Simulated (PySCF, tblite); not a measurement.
# C₆H₁₀BFS: geometry, infrared bands and NMR shifts

Aim: predict the infrared bands and NMR shifts of C₆H₁₀BFS (`CC=C=CCCSBF`).

Computed with tblite 0.8.0 and PySCF 2.14.0, with density-fitted response routines of our own, on a single molecule in the gas phase. Atoms count from 0, in the outputs and in this text.

**1. The molecule as given**

19 atoms, charge 0, multiplicity 1; geometry from: force field or distance geometry start.

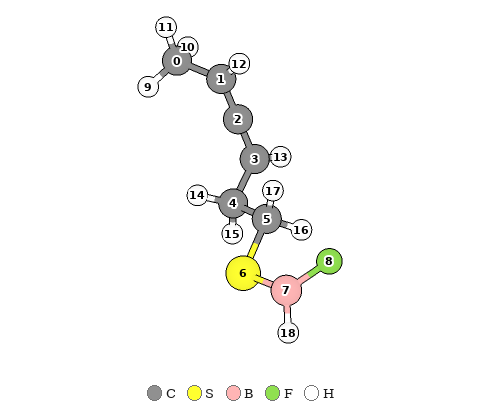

As it starts; carbon grey, sulfur yellow, boron pink, fluorine green, hydrogen white, atoms numbered.

**2. Geometry optimisation with GFN2-xTB**

The job: settings as JSON, then the geometry in Å.

```
{"job": {"kind": "relax", "xc": "GFN2-xTB", "basis": "xTB"}, "charge": 0, "multiplicity": 1}
C     -3.585500    -0.258300     0.662900
C     -2.473300     0.704300     0.537900
C     -1.515000     0.348200    -0.274900
C     -0.579800    -0.010800    -1.106100
C      0.473900    -0.870100    -0.495500
C      1.581500     0.072900    -0.054900
S      2.909100    -0.906300     0.681700
B      4.260400     0.326400     1.226400
F      4.065100     1.734900     0.922000
H     -3.297100    -1.290200     0.844200
H     -4.168700    -0.217300    -0.308100
H     -4.301000     0.153700     1.420200
H     -2.359800     1.615700     1.068900
H     -0.643200     0.309900    -2.096200
H      0.067500    -1.395000     0.377700
H      0.938300    -1.550800    -1.204100
H      2.021100     0.507700    -0.988900
H      1.236100     0.864600     0.616500
H      5.360600    -0.130500     1.193000
```

Command:

```
$ OMP_NUM_THREADS=1 python probes_run.py task.json out
```

One launch serves the whole session: the jobs run in the order shown.

**Question.** This job is followed by: GFN2-xTB harmonic vibrations, gas phase; GIAO PBE0/pcSseg-1 NMR shielding, non-relativistic, gas phase. Predict these results of the whole session: strongest single infrared mode (GFN2-xTB); zero-point energy (GFN2-xTB); 13C shifts against TMS (PBE0/pcSseg-1); 1H shifts against TMS (PBE0/pcSseg-1, means over atoms taken as alike); 33S shifts against CS2 (PBE0/pcSseg-1); 11B shifts against BF3·OEt2 (PBE0/pcSseg-1); 19F shifts against CFCl3 (PBE0/pcSseg-1); surface potential, least and greatest.

As calculated:

| quantity | value |
| --- | --- |
| strongest single infrared mode (GFN2-xTB) | 1207 cm⁻¹, 396 km/mol |
| zero-point energy (GFN2-xTB) | 91.2 kcal/mol |
| 13C shifts against TMS (PBE0/pcSseg-1) | 217.5, 94.4, 92.7, 35.0, 33.3, 18.4 ppm |
| 1H shifts against TMS (PBE0/pcSseg-1, means over atoms taken as alike) | 5.55, 5.39, 5.29, 2.85, 2.17, 1.82 ppm |
| 33S shifts against CS2 (PBE0/pcSseg-1) | 40 ppm |
| 11B shifts against BF3·OEt2 (PBE0/pcSseg-1) | 46.8 ppm |
| 19F shifts against CFCl3 (PBE0/pcSseg-1) | -41.1 ppm |
| surface potential, least and greatest | -0.75 V and 0.92 V |

In words: Relaxing lowered the energy by 1.185 eV in 120 steps; the close pair that moved most is S6–B7, from 1.908 to 1.765 Å. The lowest mode is slightly imaginary (11i cm⁻¹), a soft motion within the noise of the Hessian, so the minimum is not strictly shown. The strongest single mode, at 1207 cm⁻¹, moves mainly B7. Unscaled tight-binding wavenumbers are off by several per cent, some by more. Its intensities can rank the bands wrongly. C2 (central carbon of an allene) lies farthest downfield among carbon, at 217.5 ppm; the central sp carbon of an allene is among the most deshielded carbons of hydrocarbons. By nearest atom (PBE0/pcSseg-1), the HOMO sits on C1, C2 about 30 % each; C3 7 % and the LUMO on B7 50 %; S6 17 %.

Wall time with 19 atoms in the input: PBE0/pcSseg-1 NMR shielding in PySCF, 87 s, on one thread of Arm Neoverse N1. The hosts were shared with other jobs, which can slow a run.
